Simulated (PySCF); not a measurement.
```xyz
5
charge 0, multiplicity 1
F    -0.4615   -2.6071    2.0095
Mg   -0.1466   -1.2378    0.9542
Al    0.3251    0.8562   -0.6785
Cl   -1.3464    1.5305   -1.7946
H     1.6503    1.6881   -0.9609
```

What structure does this define?

It has 5 atoms: 1 aluminium, 1 chlorine, 1 fluorine, 1 hydrogen and 1 magnesium (AlClFHMg). As SMILES it reads `[F][Mg][AlH][Cl]`. The point group is Cs. All atoms lie on one plane. Coordination: 1 Mg linear; 1 Al trigonal planar.

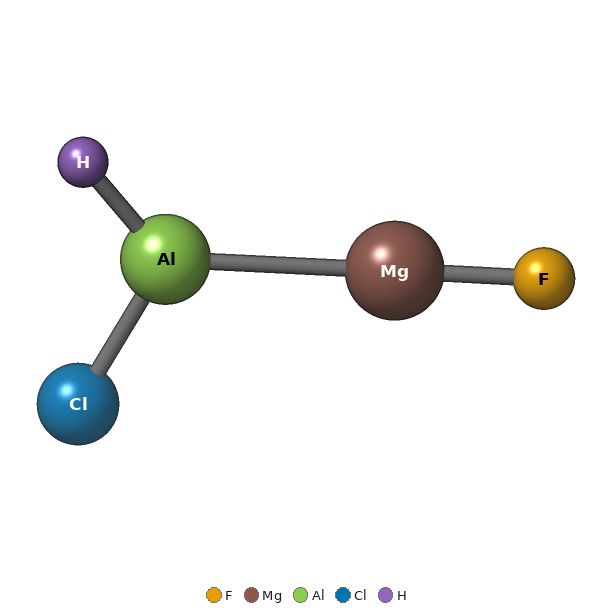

The picture comes from a calculation with PySCF.

Time and hardware: the wB97M-V/def2-TZVPP run behind this (5 atoms in its input) took 3.2 min of wall time on 2 threads of Intel Xeon at 2.6 GHz. The host was shared with other jobs.
